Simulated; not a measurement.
# CH5FOSSi: molecular dynamics

The plan is to follow the molecule's vibrations and see whether its bonds hold. The start is relaxed first. Runs: 150 steps of 1 fs under a Nosé-Hoover thermostat, set from 300 K to 900 K by a schedule; 150 steps of 1 fs at constant energy, with velocities drawn for 500 K. SMILES of the start: OC[SiH](F)S.

Program: an electronic-structure code. Level of theory: RHF/6-31G*. These are calculated values, not measurements.

## Step 1: The structure to begin with

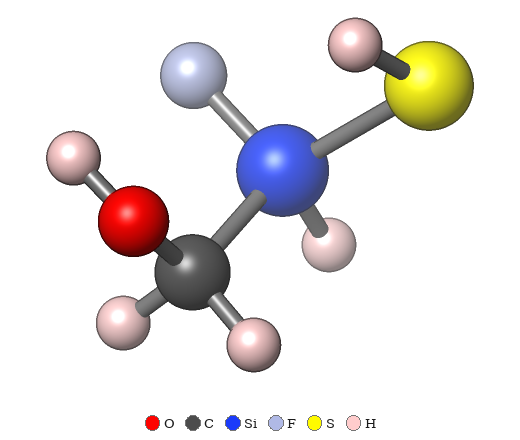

The starting structure, seen from a free direction (oxygen red, carbon dark grey, silicon blue, fluorine light blue, sulfur yellow, hydrogen pink).

Coordinates:

```xyz
10

O     0.3002    1.0578    1.4161
C     0.7183   -0.0780    0.7235
Si   -0.3211   -0.7417   -0.7272
F    -1.6959   -1.0137   -0.1649
S    -0.4176    0.7420   -2.2630
H    -0.6110    0.9031    1.8040
H     1.7581    0.1566    0.3711
H     0.8648   -0.8419    1.4754
H     0.2919   -1.9778   -1.2243
H    -0.8046    1.7424   -1.4077
```

## Step 2: Relaxing the start

The input, input.yaml:

```yaml
crystal:
  periodic: [false, false, false]
  atoms:
    - { symbol: O, position_ang: [0.3002, 1.0578, 1.4161] }
    - { symbol: C, position_ang: [0.7183, -0.078, 0.7235] }
    - { symbol: Si, position_ang: [-0.3211, -0.7417, -0.7272] }
    - { symbol: F, position_ang: [-1.6959, -1.0137, -0.1649] }
    - { symbol: S, position_ang: [-0.4176, 0.742, -2.263] }
    - { symbol: H, position_ang: [-0.611, 0.9031, 1.804] }
    - { symbol: H, position_ang: [1.7581, 0.1566, 0.3711] }
    - { symbol: H, position_ang: [0.8648, -0.8419, 1.4754] }
    - { symbol: H, position_ang: [0.2919, -1.9778, -1.2243] }
    - { symbol: H, position_ang: [-0.8046, 1.7424, -1.4077] }
basis:
  gaussian: { orbitals: "6-31G*" }
hamiltonian:
  xc: hf
relax:
  f_tol: 0.02
  max_steps: 40
scf:
  lower_state_search: "off"
```

Command:

```bash
$ dft run input.yaml --threads 1 --pin off --max-ram 2048MiB --backend cpu --events-out ev --progress --plain --runs-dir out
```

The program printed, shortened:

```text
Warning: RAYON_NUM_THREADS=1 ignored (pool sized by the plan → 1); use --threads N
[...]
Functional definition: HF
[...]
959 factors; integrals over basis functions are off by at most 4.2e-4 eV
[...]
mean field -24532.94073591 eV, -901.5689430203 hartree, gradient 8.0e-6 eV, S^2 0.000000; 0 other end points of the search recorded, 0 dependent functions left out
[...]
reference -24532.94073591 eV, -901.5689430203 hartree; 29, 29 occupied and 64, 64 virtual orbitals, 959 factors
relax step   1: F+E_penalty+E_count = -24532.94073591 eV  Δ(F+E_penalty+E_count) = +0.000e0 eV  max|allowed force component| = 3.988e0 eV/Å  Δτ_max = 0.0000 Å  (21 SCF iters, accepted)
[...]
relax step   7: F+E_penalty+E_count = -24533.37613501 eV  Δ(F+E_penalty+E_count) = -5.156e-4 eV  max|allowed force component| = 4.302e-2 eV/Å  Δτ_max = 0.0115 Å  (15 SCF iters, accepted)
[...]
relax step   8: F+E_penalty+E_count = -24533.37642745 eV  Δ(F+E_penalty+E_count) = -2.924e-4 eV  max|allowed force component| = 1.477e-2 eV/Å  Δτ_max = 0.0123 Å  (15 SCF iters, accepted)
Total energy: -24533.37642745 eV, -901.5849543889 hartree
Atom 0 at     0.152758     1.075732     1.297019 Å, force     0.004370     0.002595    -0.002886 eV/Å
Atom 1 at     0.755324    -0.079593     0.739180 Å, force    -0.005947    -0.008302     0.009599 eV/Å
Atom 2 at    -0.293330    -0.730064    -0.689929 Å, force     0.014447    -0.014772    -0.000243 eV/Å
Atom 3 at    -1.718205    -1.066499    -0.045900 Å, force    -0.008414    -0.002959     0.005209 eV/Å
Atom 4 at    -0.474524     0.720185    -2.233528 Å, force    -0.000517     0.012016     0.000984 eV/Å
Atom 5 at    -0.604353     0.821517     1.807155 Å, force     0.001188    -0.001610    -0.006293 eV/Å
Atom 6 at     1.735525     0.221156     0.389967 Å, force     0.000635     0.005777     0.003541 eV/Å
Atom 7 at     0.914126    -0.842397     1.500228 Å, force    -0.000633     0.003052    -0.010842 eV/Å
Atom 8 at     0.225798    -1.950517    -1.318793 Å, force    -0.005564     0.008909     0.004874 eV/Å
Atom 9 at    -0.610020     1.779280    -1.442398 Å, force     0.000435    -0.004708    -0.003943 eV/Å
Dipole moment:     0.204876    -0.234890     0.337349 e Å
Checks for a lower state left out: stability, starts, cluster_reference, orbital_swaps, neighbouring_geometries, increment
```

Wall time 24 s (1 thread of Arm Neoverse V1, shared host); peak memory 0.17 GiB.

The steps of the relaxation:

```csv
step,energy from step 1 (eV),largest force component (eV/Å)
1,0.0000,3.9880
2,-0.3427,2.0855
3,-0.3918,0.4962
4,-0.4262,0.3597
5,-0.4316,0.1865
6,-0.4349,0.0618
7,-0.4354,0.0430
8,-0.4357,0.0148
```

Step 1 is the start.

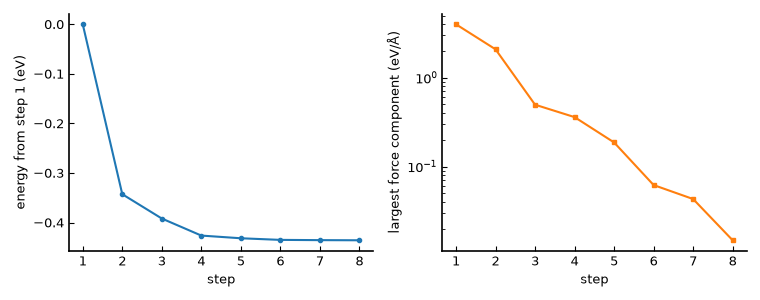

How energy and force went from step to step.

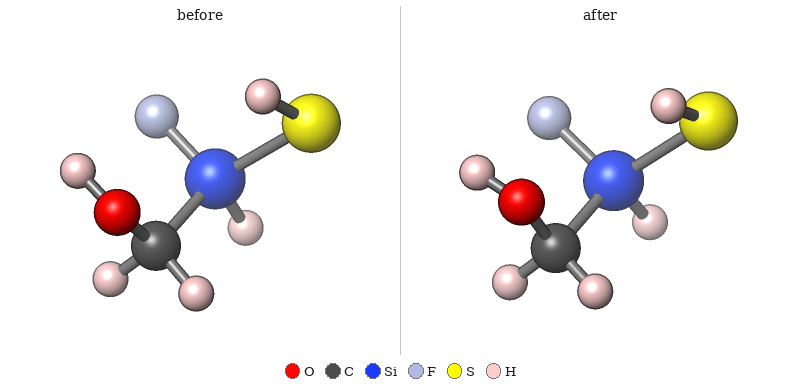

The structure before (left) and after (right), drawn at the same scale.

After: Bond lengths: O1–C2 1.417 Å, C2–Si3 1.888 Å, Si3–F4 1.599 Å, Si3–S5 2.126 Å, O1–H6 0.948 Å, C2–H7 1.083 Å, C2–H8 1.089 Å, Si3–H9 1.468 Å, S5–H10 1.329 Å. Angles: O1–C2–Si3 110.0°, O1–C2–H7 106.6°, O1–C2–H8 111.0°, Si3–C2–H7 110.7°, Si3–C2–H8 111.6°, H7–C2–H8 106.7°, C2–O1–H6 109.4°, C2–Si3–F4 105.2°, C2–Si3–S5 111.2°, C2–Si3–H9 114.5°, F4–Si3–S5 111.1°, F4–Si3–H9 108.2°, S5–Si3–H9 106.6°, Si3–S5–H10 96.9°.

## Step 3: Run 1

150 steps of 1 fs under a Nosé-Hoover thermostat, set from 300 K to 900 K by a schedule, from the relaxed start.

The input, input.yaml:

```yaml
crystal:
  periodic: [false, false, false]
  atoms:
    - { symbol: O, position_ang: [0.152758, 1.075732, 1.297019] }
    - { symbol: C, position_ang: [0.755324, -0.079593, 0.73918] }
    - { symbol: Si, position_ang: [-0.29333, -0.730064, -0.689929] }
    - { symbol: F, position_ang: [-1.718205, -1.066499, -0.0459] }
    - { symbol: S, position_ang: [-0.474524, 0.720185, -2.233528] }
    - { symbol: H, position_ang: [-0.604353, 0.821517, 1.807155] }
    - { symbol: H, position_ang: [1.735525, 0.221156, 0.389967] }
    - { symbol: H, position_ang: [0.914126, -0.842397, 1.500228] }
    - { symbol: H, position_ang: [0.225798, -1.950517, -1.318793] }
    - { symbol: H, position_ang: [-0.61002, 1.77928, -1.442398] }
basis:
  gaussian: { orbitals: "6-31G*" }
hamiltonian:
  xc: hf
md:
  timestep: 1.0
  n_steps: 150
  ensemble: nvt_nose_hoover
  temperature: 300.0
  initial_velocities: maxwell_boltzmann
  seed: 583489
  nose_hoover: { tau: 300.0, chain_length: 3 }
  temperature_schedule:
    - { n_steps: 37, end_temperature: 300.0 }
    - { n_steps: 113, end_temperature: 900.0 }
scf:
  lower_state_search: "off"
```

Command:

```bash
$ dft run input.yaml --threads 1 --pin off --max-ram 2048MiB --backend cpu --events-out ev --progress --plain --runs-dir out
```

The program printed, shortened:

```text
Warning: RAYON_NUM_THREADS=1 ignored (pool sized by the plan → 1); use --threads N
[...]
[... 1 set-up line as earlier in the session ...]
[...]
959 factors; integrals over basis functions are off by at most 4.2e-4 eV
[...]
mean field -24533.37643139 eV, -901.5849545338 hartree, gradient 6.4e-6 eV, S^2 0.000000; 0 other end points of the search recorded, 0 dependent functions left out
[...]
reference -24533.37643139 eV, -901.5849545338 hartree; 29, 29 occupied and 64, 64 virtual orbitals, 959 factors
md step     0: t =     0.00 fs  T =   300.0 K (target 300.0 K)  F+E_penalty+E_count = -24533.37643139 eV  E_kin = 0.310224 eV  conserved = -24533.06620739 eV  (21 SCF iters)
[...]
md step    18: t =    18.00 fs  T =   104.1 K (target 300.0 K)  F+E_penalty+E_count = -24533.16858055 eV  E_kin = 0.107672 eV  conserved = -24533.06114065 eV  (22 SCF iters)
[...]
md step    36: t =    36.00 fs  T =   147.4 K (target 300.0 K)  F+E_penalty+E_count = -24533.21521184 eV  E_kin = 0.152432 eV  conserved = -24533.06379490 eV  (22 SCF iters)
[...]
md step    54: t =    54.00 fs  T =   149.2 K (target 387.6 K)  F+E_penalty+E_count = -24533.21451653 eV  E_kin = 0.154334 eV  conserved = -24533.06266156 eV  (25 SCF iters)
[...]
md step    72: t =    72.00 fs  T =   176.1 K (target 483.2 K)  F+E_penalty+E_count = -24533.24093719 eV  E_kin = 0.182142 eV  conserved = -24533.06341038 eV  (25 SCF iters)
md step    73: t =    73.00 fs  T =   159.0 K (target 488.5 K)  F+E_penalty+E_count = -24533.22288355 eV  E_kin = 0.164373 eV  conserved = -24533.06328262 eV  (25 SCF iters)
md step    74: t =    74.00 fs  T =   138.5 K (target 493.8 K)  F+E_penalty+E_count = -24533.20099704 eV  E_kin = 0.143263 eV  conserved = -24533.06264729 eV  (25 SCF iters)
```

## Step 4: The log goes on: dynamics from the start

The log, continued, shortened:

```text
md step    75: t =    75.00 fs  T =   123.1 K (target 499.1 K)  F+E_penalty+E_count = -24533.18442626 eV  E_kin = 0.127245 eV  conserved = -24533.06222115 eV  (25 SCF iters)
[...]
md step    94: t =    94.00 fs  T =   179.2 K (target 600.0 K)  F+E_penalty+E_count = -24533.24094514 eV  E_kin = 0.185335 eV  conserved = -24533.06391097 eV  (22 SCF iters)
[...]
md step   113: t =   113.00 fs  T =   154.9 K (target 700.9 K)  F+E_penalty+E_count = -24533.21120547 eV  E_kin = 0.160210 eV  conserved = -24533.06356601 eV  (25 SCF iters)
[...]
md step   132: t =   132.00 fs  T =   125.3 K (target 801.8 K)  F+E_penalty+E_count = -24533.17221367 eV  E_kin = 0.129577 eV  conserved = -24533.06086800 eV  (25 SCF iters)
[...]
md step   149: t =   149.00 fs  T =   219.0 K (target 892.0 K)  F+E_penalty+E_count = -24533.26533084 eV  E_kin = 0.226470 eV  conserved = -24533.06306419 eV  (22 SCF iters)
[...]
Atom 1 at     0.777310    -0.043342     0.721621 Å, force    -0.286281    -1.396073    -0.220737 eV/Å
Atom 2 at    -0.318458    -0.733317    -0.707070 Å, force     0.998651     0.194568     0.309997 eV/Å
Atom 3 at    -1.690709    -1.041829     0.029004 Å, force    -0.559399    -0.019450     0.029985 eV/Å
Atom 4 at    -0.451264     0.725153    -2.263419 Å, force    -0.094971    -0.561716    -0.256659 eV/Å
Atom 5 at    -0.651843     0.654921     1.770860 Å, force    -0.036716     0.263818     0.076156 eV/Å
Atom 6 at     1.669813     0.372006     0.306279 Å, force     0.661644    -0.040223     0.007554 eV/Å
Atom 7 at     1.023778    -0.812468     1.488988 Å, force     0.104267     0.459622    -0.798034 eV/Å
Atom 8 at     0.137812    -1.979869    -1.358164 Å, force    -0.054883     0.236505     0.081999 eV/Å
Atom 9 at    -0.592269     1.803511    -1.527063 Å, force    -0.036372     0.323787     0.355622 eV/Å
Dipole moment:     0.174234    -0.240962     0.256869 e Å
Checks for a lower state left out: stability, starts, cluster_reference, orbital_swaps, neighbouring_geometries, increment
```

Run time: 4.9 min. Hardware: 1 thread of Arm Neoverse V1, shared host; peak memory 0.17 GiB.

## Step 5: The trajectory

One step in 8; energies are changes from step 0:

```csv
time (fs),T (K),potential energy change (meV/atom),conserved energy change (meV/atom)
0.0,300,0.0,0.00
8.0,105,20.6,0.45
16.0,145,16.3,0.23
24.0,116,19.5,0.46
32.0,145,16.4,0.29
40.0,175,13.3,0.24
48.0,156,15.3,0.28
56.0,152,15.9,0.27
64.0,98,21.7,0.47
72.0,176,13.5,0.28
80.0,186,12.6,0.28
88.0,115,20.2,0.33
96.0,155,16.2,0.32
104.0,179,13.8,0.23
112.0,132,19.0,0.43
120.0,172,15.0,0.28
128.0,134,19.3,0.40
136.0,161,16.6,0.25
144.0,161,16.8,0.30
150.0,237,9.2,0.15
```

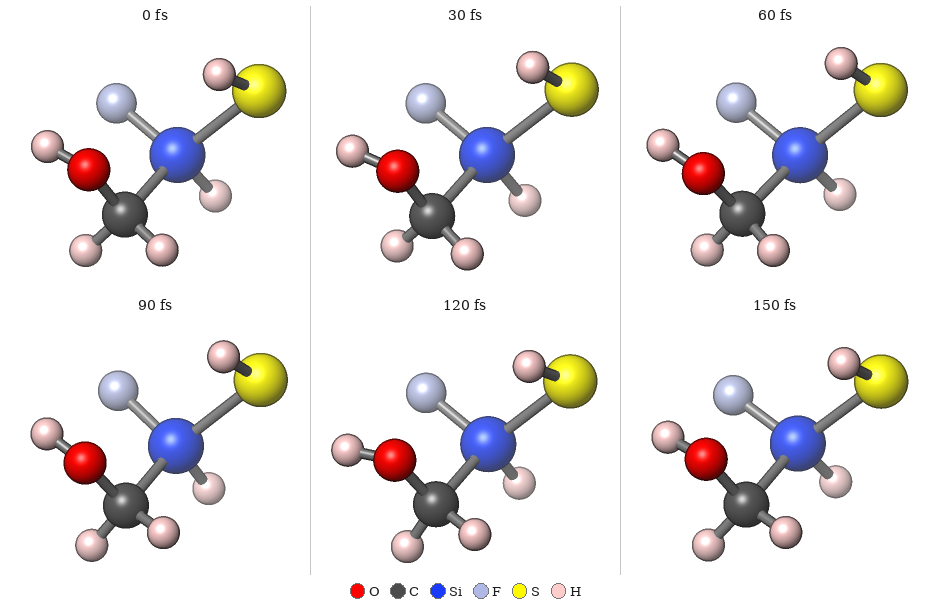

The system at six times, viewed from a free direction. Sticks join atoms within a bonding distance in each frame.

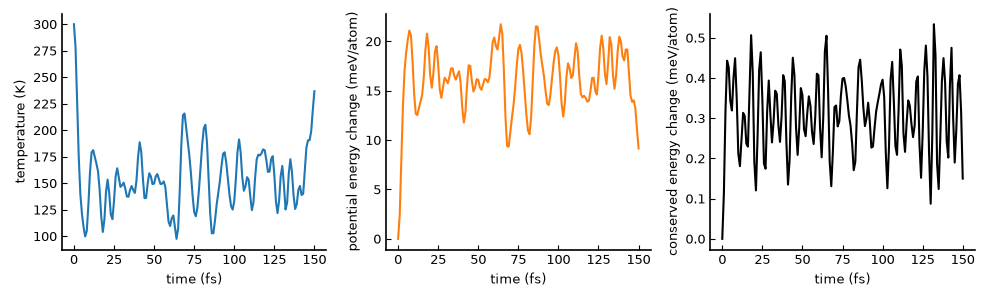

Traces against time; each panel has its own scale.

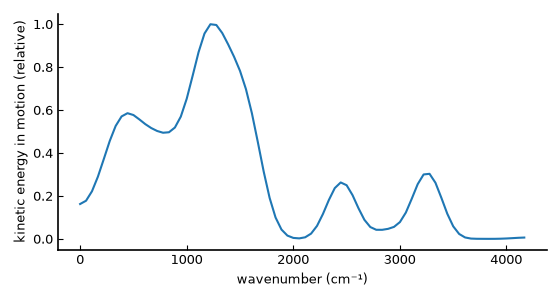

Power spectrum of the mass-weighted velocities; a run of 150 fs resolves no finer than about 440 cm⁻¹.

Maxima of the velocity power spectrum (cm⁻¹, relative height; resolution about 440 cm⁻¹): 440 (59), 1220 (100), 2450 (26), 3280 (30).

## Step 6: Snapshots as a file

Extended XYZ, with forces in eV/Å:

```xyz
10
time_fs=19.0 T=116 dE=0.1950
O     0.147    1.068    1.309    0.509   -0.859   -0.502
C     0.781   -0.133    0.780   -0.832    1.664    0.172
Si   -0.284   -0.684   -0.672   -0.647   -1.293   -0.284
F    -1.726   -1.084   -0.043    0.741    0.425   -0.198
S    -0.486    0.714   -2.273    0.062    0.362    0.433
H    -0.536    0.746    1.880   -0.160    0.313    0.110
H     1.775    0.109    0.485    0.553    0.539   -0.445
H     0.923   -0.780    1.606   -0.207   -1.246    0.417
H     0.193   -1.910   -1.393   -0.067    0.524    0.375
H    -0.668    1.865   -1.608    0.048   -0.428   -0.078
10
time_fs=38.0 T=141 dE=0.1697
O     0.177    1.040    1.346   -0.656    1.273    0.601
C     0.721   -0.097    0.761    0.057   -0.398    0.672
Si   -0.291   -0.691   -0.677    0.466    0.697   -0.572
F    -1.689   -1.058   -0.044   -0.745   -0.137    0.212
S    -0.491    0.708   -2.289    0.047   -0.429    0.264
H    -0.539    0.850    1.940    0.154   -0.225   -0.213
H     1.741    0.134    0.593    0.852    0.276   -0.896
H     0.813   -0.898    1.478   -0.342   -0.519    0.366
H     0.316   -1.855   -1.228    0.242   -0.916   -0.530
H    -0.744    1.740   -1.511   -0.074    0.378    0.096
10
time_fs=56.0 T=152 dE=0.1586
O     0.182    1.081    1.412    0.360   -0.735   -0.416
C     0.720   -0.081    0.783    0.910   -0.636   -0.243
Si   -0.273   -0.718   -0.731   -0.748   -0.230    1.182
F    -1.707   -1.036   -0.041    0.505    0.009   -0.462
S    -0.494    0.693   -2.273   -0.036    0.413   -0.396
H    -0.593    0.878    1.913   -0.092   -0.266   -0.040
H     1.736    0.177    0.476   -0.370    0.231   -0.021
H     0.906   -0.956    1.450   -0.609    0.901    0.011
H     0.210   -1.965   -1.397   -0.005    0.519    0.366
H    -0.819    1.768   -1.553    0.087   -0.206    0.020
10
time_fs=75.0 T=123 dE=0.1920
O     0.173    1.058    1.414    0.438   -0.988   -0.464
C     0.776   -0.054    0.762    0.181   -1.506   -0.418
Si   -0.291   -0.719   -0.684    1.125    0.503   -0.294
F    -1.712   -1.028   -0.077   -0.776   -0.250    0.384
S    -0.496    0.697   -2.281   -0.023    0.046    0.540
H    -0.663    0.709    1.698   -0.051    0.510    0.320
H     1.769    0.141    0.336   -0.504    0.750    0.528
H     0.964   -0.922    1.453   -0.333    1.020   -0.317
H     0.305   -1.938   -1.256   -0.131    0.047    0.021
H    -0.789    1.719   -1.466    0.074   -0.131   -0.301
10
time_fs=94.0 T=179 dE=0.1355
O     0.160    1.004    1.360   -0.725    1.379    1.118
C     0.783   -0.047    0.745    1.588   -1.245   -1.024
Si   -0.269   -0.692   -0.656   -1.401   -0.147   -0.211
F    -1.751   -1.037   -0.084    0.873    0.261    0.014
S    -0.492    0.690   -2.266    0.209   -0.381   -0.316
H    -0.629    0.728    1.815    0.232   -0.044   -0.110
H     1.724    0.328    0.287   -0.711   -0.143    0.482
H     1.104   -0.857    1.422   -0.290    0.412   -0.043
H     0.229   -1.909   -1.250    0.286   -0.413   -0.268
H    -0.692    1.803   -1.598   -0.061    0.322    0.356
10
time_fs=112.0 T=132 dE=0.1903
O     0.116    1.032    1.375    0.606   -0.160   -0.770
C     0.827   -0.060    0.711   -1.492    1.883    0.190
Si   -0.310   -0.710   -0.691    1.724   -0.572   -0.396
F    -1.718   -1.025   -0.062   -0.597   -0.212    0.501
S    -0.477    0.686   -2.252   -0.074    0.718   -0.121
H    -0.525    0.757    2.011   -0.033   -0.552   -0.026
H     1.744    0.428    0.402   -0.074   -0.399   -0.433
H     1.082   -0.786    1.431    0.321   -1.046    0.727
H     0.225   -1.950   -1.379   -0.389    0.625    0.530
H    -0.603    1.786   -1.497    0.007   -0.285   -0.201
10
time_fs=131.0 T=148 dE=0.1778
O     0.108    1.032    1.367   -0.191   -0.250   -0.471
C     0.739   -0.050    0.668    0.103    1.474    0.733
Si   -0.285   -0.741   -0.704   -1.600    0.457    0.187
F    -1.713   -1.025    0.006    0.545   -0.001   -0.500
S    -0.461    0.717   -2.265   -0.010   -0.222    0.353
H    -0.444    0.637    2.031   -0.065    0.306   -0.166
H     1.661    0.339    0.276    0.389    0.050   -0.008
H     0.965   -0.746    1.427    0.630   -1.351    0.388
H     0.207   -1.985   -1.236    0.210   -0.441   -0.348
H    -0.573    1.737   -1.414   -0.012   -0.022   -0.167
10
time_fs=150.0 T=237 dE=0.0916
O     0.106    1.014    1.327   -0.696    0.539    0.414
C     0.777   -0.043    0.722   -0.286   -1.396   -0.221
Si   -0.319   -0.733   -0.707    0.999    0.195    0.310
F    -1.691   -1.042    0.029   -0.559   -0.019    0.030
S    -0.451    0.725   -2.263   -0.095   -0.562   -0.257
H    -0.652    0.655    1.771   -0.037    0.264    0.076
H     1.670    0.372    0.306    0.662   -0.040    0.008
H     1.024   -0.812    1.489    0.104    0.460   -0.798
H     0.138   -1.980   -1.358   -0.055    0.236    0.082
H    -0.592    1.804   -1.527   -0.036    0.324    0.356
```

Reading of run 1. Under a schedule from 300 to 900 K over 150 fs, the atoms average 167 K over the last tenth of the run. Such a rate, of order 10^16 K/s, is far beyond any furnace or quench, and the atoms lag the set-point. The conserved energy strays from its start by at most 0.53 meV/atom, 3.3 % of the mean kinetic energy, fair for a step of 1 fs. The bonds all hold.

## Step 7: Run 2

150 steps of 1 fs at constant energy, with velocities drawn for 500 K, starting from the last frame of an earlier run, with new velocities.

The input, input.yaml:

```yaml
crystal:
  periodic: [false, false, false]
  atoms:
    - { symbol: O, position_ang: [0.105751, 1.014405, 1.327324] }
    - { symbol: C, position_ang: [0.77731, -0.043342, 0.721621] }
    - { symbol: Si, position_ang: [-0.318458, -0.733317, -0.70707] }
    - { symbol: F, position_ang: [-1.690709, -1.041829, 0.029004] }
    - { symbol: S, position_ang: [-0.451264, 0.725153, -2.263419] }
    - { symbol: H, position_ang: [-0.651843, 0.654921, 1.77086] }
    - { symbol: H, position_ang: [1.669813, 0.372006, 0.306279] }
    - { symbol: H, position_ang: [1.023778, -0.812468, 1.488988] }
    - { symbol: H, position_ang: [0.137812, -1.979869, -1.358164] }
    - { symbol: H, position_ang: [-0.592269, 1.803511, -1.527063] }
basis:
  gaussian: { orbitals: "6-31G*" }
hamiltonian:
  xc: hf
md:
  timestep: 1.0
  n_steps: 150
  ensemble: nve
  temperature: 500.0
  initial_velocities: maxwell_boltzmann
  seed: 878269
scf:
  lower_state_search: "off"
```

Command:

```bash
$ dft run input.yaml --threads 1 --pin off --max-ram 2048MiB --backend cpu --events-out ev --progress --plain --runs-dir out
```

The program printed, shortened:

```text
Warning: RAYON_NUM_THREADS=1 ignored (pool sized by the plan → 1); use --threads N
[...]
[... 1 set-up line as earlier in the session ...]
[...]
959 factors; integrals over basis functions are off by at most 4.2e-4 eV
[...]
mean field -24533.28487088 eV, -901.5815897470 hartree, gradient 6.2e-6 eV, S^2 0.000000; 0 other end points of the search recorded, 0 dependent functions left out
[...]
reference -24533.28487088 eV, -901.5815897470 hartree; 29, 29 occupied and 64, 64 virtual orbitals, 959 factors
md step     0: t =     0.00 fs  T =   500.0 K  F+E_penalty+E_count = -24533.28487088 eV  E_kin = 0.517040 eV  conserved = -24532.76783088 eV  (21 SCF iters)
[...]
md step    18: t =    18.00 fs  T =   248.3 K  F+E_penalty+E_count = -24533.01805812 eV  E_kin = 0.256806 eV  conserved = -24532.76125233 eV  (23 SCF iters)
[...]
md step    36: t =    36.00 fs  T =   280.9 K  F+E_penalty+E_count = -24533.05717191 eV  E_kin = 0.290480 eV  conserved = -24532.76669151 eV  (21 SCF iters)
[...]
md step    54: t =    54.00 fs  T =   237.4 K  F+E_penalty+E_count = -24533.00666011 eV  E_kin = 0.245522 eV  conserved = -24532.76113845 eV  (25 SCF iters)
[...]
md step    72: t =    72.00 fs  T =   269.1 K  F+E_penalty+E_count = -24533.04112472 eV  E_kin = 0.278255 eV  conserved = -24532.76286971 eV  (21 SCF iters)
md step    73: t =    73.00 fs  T =   222.3 K  F+E_penalty+E_count = -24532.98963996 eV  E_kin = 0.229920 eV  conserved = -24532.75971980 eV  (22 SCF iters)
md step    74: t =    74.00 fs  T =   216.5 K  F+E_penalty+E_count = -24532.98461671 eV  E_kin = 0.223861 eV  conserved = -24532.76075540 eV  (22 SCF iters)
```

(Continued in part 2 of 2.)
